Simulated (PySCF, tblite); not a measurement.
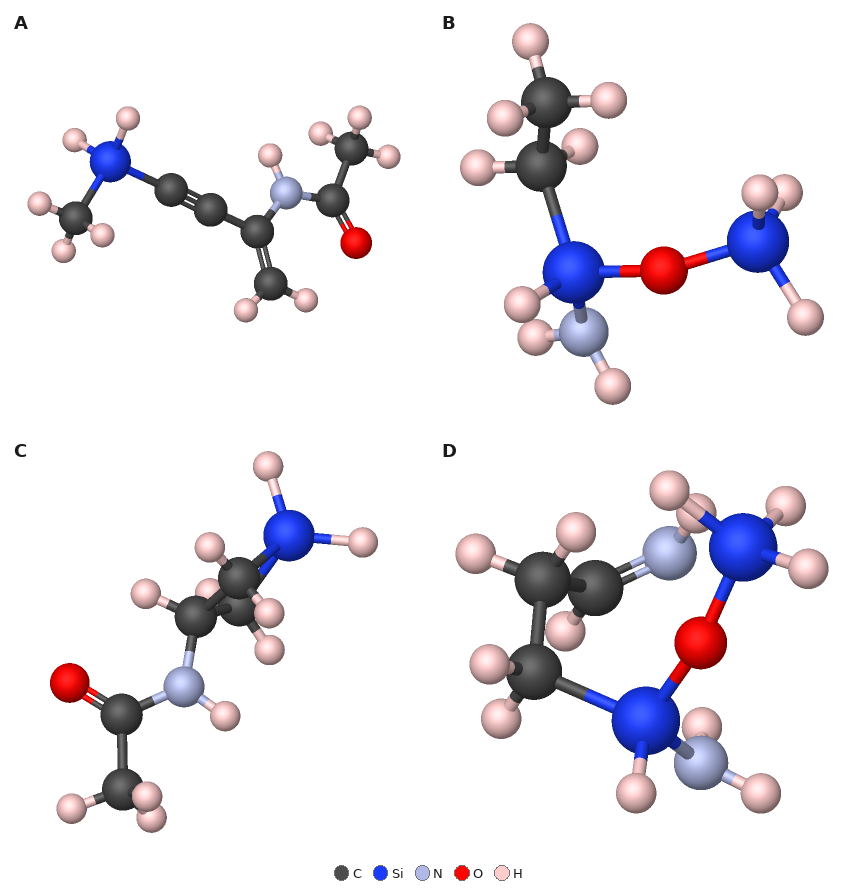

The picture comes from a calculation with PySCF and tblite.

```xyz
19
charge 0, multiplicity 1
C     3.0841   -0.7211   -0.4385
C     1.6711   -1.1269   -0.0629
O     1.3625   -2.2521    0.2640
N     0.7861   -0.1049   -0.1260
C    -0.6119   -0.2364    0.1850
C    -1.5641    0.1587   -0.9639
Si   -2.6969    1.0846    0.2658
C    -1.1177    0.7257    1.2807
H     3.1033   -0.3103   -1.4457
H     3.4520    0.0315    0.2561
H     3.7296   -1.5934   -0.3951
H     1.1060    0.8083   -0.4100
H    -0.7575   -1.2777    0.4768
H    -1.0633    0.8165   -1.6738
H    -1.9533   -0.6859   -1.5255
H    -2.9972    2.4848   -0.0316
H    -3.8845    0.3517    0.6960
H    -0.4561    1.5859    1.3778
H    -1.2020    0.2703    2.2634
```

> Which picture belongs to the input above?

C. The file holds C5H11NOSi, `CC(=O)NC1C[SiH2]C1`.

Wall times: PySCF (19 atoms), 34 s, on one thread of Arm Neoverse V2. The times give a sense of scale. The hosts were shared, so the times are rough.
